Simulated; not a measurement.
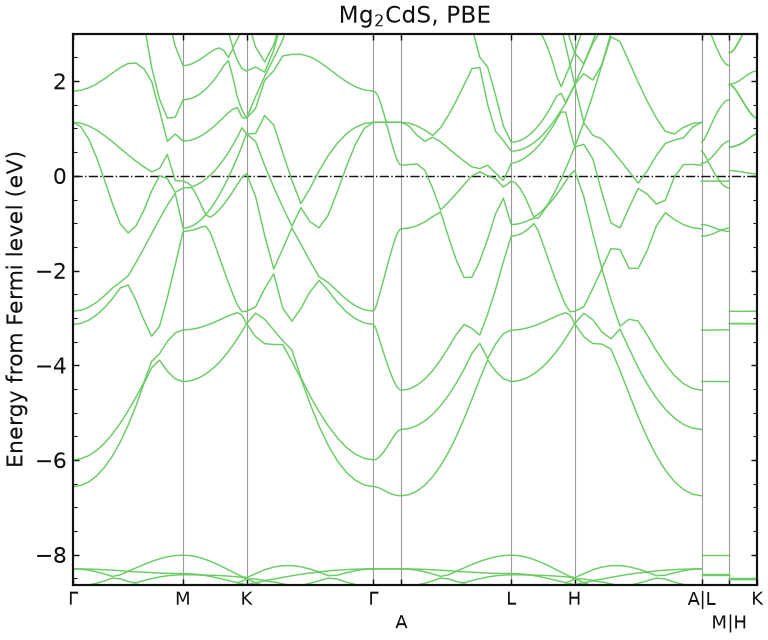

Band structure. Energies are counted from the Fermi level.

> Which Bravais lattice do the labels of the path belong to?

A hexagonal (primitive) lattice: the path Γ–M–K–Γ–A–L–H–A|L–M|H–K runs through the special points of its Brillouin zone.

Structure: Mg₂CdS, space group P6/mmm, 4 atoms in the cell.

Computed with an electronic-structure code: DFT PBE, scalar-relativistic, plane waves, PAW, no spin polarisation, 18×18×4 k mesh, 420 eV cutoff, Gaussian smearing of 0.1 eV.

> Does this material conduct, going by its bands?

A metal: 3 bands cross the Fermi level along this path.

The structure is an invented one, so it need not be a known or stable phase.

Time and hardware: the PBE single point behind this (4 atoms in its input) took 61 s on one thread of Arm Neoverse V1, with a peak memory of 0.59 GiB. The host was shared with other jobs. The program was a development build.
